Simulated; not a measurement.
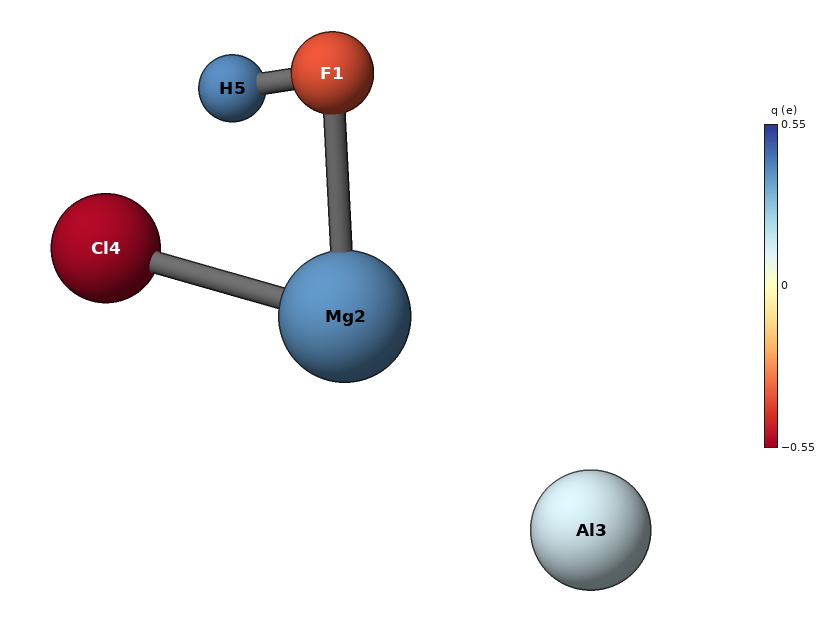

Atoms are coloured by their Mulliken charges. Computed geometry: PBE0-D4/def2-TZVP optimisation. No frequency run is at hand to confirm it as a minimum. Method: RKS PBE0-D4/def2-TZVP.

Which atom carries the highest charge (most positive or least negative)?

Answer. H5 (0.39 e).

And the lowest?

Answer. Cl4 (−0.52 e).

Give the Mulliken charges atom by atom.

```
atom  value (e)
  F1      −0.37
 Mg2       0.37
 Al3       0.13
 Cl4      −0.52
  H5       0.39
```

Mulliken values depend strongly on the basis set and can even reverse the polarity of a bond.

The PBE0-D4/def2-TZVP run behind this (5 atoms in its input) took 44 s on 2 threads of Arm Neoverse V1. The host was shared, and the program was a development build.
